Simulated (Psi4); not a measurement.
Stability calculation, with input and output: SnH₃O₂

SnH₃O₂, multiplicity 2, set up with wB97X/STO-3G, UKS (Psi4 1.11).

The geometry comes from this level: PBE0-D4/def2-TZVP.

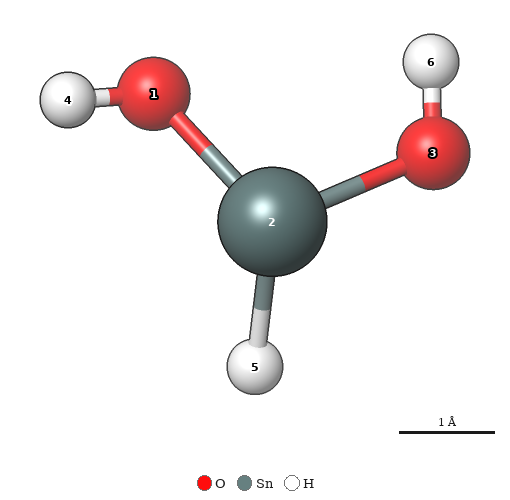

**Figure 1.** The structure as given in the input (ball-and-stick view, seen on its broad side; atoms are numbered from 1 in the order of the input). Sticks mark near contacts.

The input (calc.in)
```
memory 1600 mb

molecule geom {
  0 2
  O
  Sn 1 r2
  O 2 r3 1 a3
  H 1 r4 2 a4 3 d4
  H 2 r5 3 a5 1 d5
  H 3 r6 2 a6 5 d6

  r2 = 1.978076
  r3 = 1.962978
  a3 = 99.6503
  r4 = 0.960256
  a4 = 114.97879
  d4 = -170.37312
  r5 = 1.747629
  a5 = 104.33832
  d5 = 114.29614
  r6 = 0.961895
  a6 = 111.97919
  d6 = 144.70045
  symmetry c1
  no_reorient
  no_com
}

set {
  basis              STO-3G
  reference          uks
  scf_type           pk
  stability_analysis follow
}

e, wfn = energy("wb97x", return_wfn=True)
```

Run as:
```bash
psi4 calc.in calc.out -n 1
```

What the program printed
```
Psi4 1.11 release

psi4.driver.p4util.exceptions.ValidationError: Stability analysis root following is only available for unrestricted Hartree--Fock, not present UKS

Printing out the relevant lines from the Psithon --> Python processed input file:
    core.IO.set_default_namespace("geom")
    core.set_global_option("BASIS", "STO-3G")
    core.set_global_option("REFERENCE", "uks")
    core.set_global_option("SCF_TYPE", "pk")
    core.set_global_option("STABILITY_ANALYSIS", "follow")
--> e, wfn = energy("wb97x", return_wfn=True)

!----------------------------------------------------------------------------------!
!                                                                                  !
!  Stability analysis root following is only available for unrestricted Hartree--  !
!     Fock, not present UKS                                                        !
!                                                                                  !
!----------------------------------------------------------------------------------!

    Psi4 run time: 0:00:00.07
```

Outcome

- outcome: refused by the program
- hardware: 1 thread of AMD EPYC (Zen 3), 24 GiB of memory available, shared host

What went wrong

The program refused the input: “Stability analysis root following is only available for unrestricted Hartree-- Fock, not present UKS”

The Psi4 run behind this (6 atoms in its input) lasted 1.4 s of wall time on one thread of AMD EPYC 7B13 (Zen 3). The machine was shared with other jobs, which can slow a run.
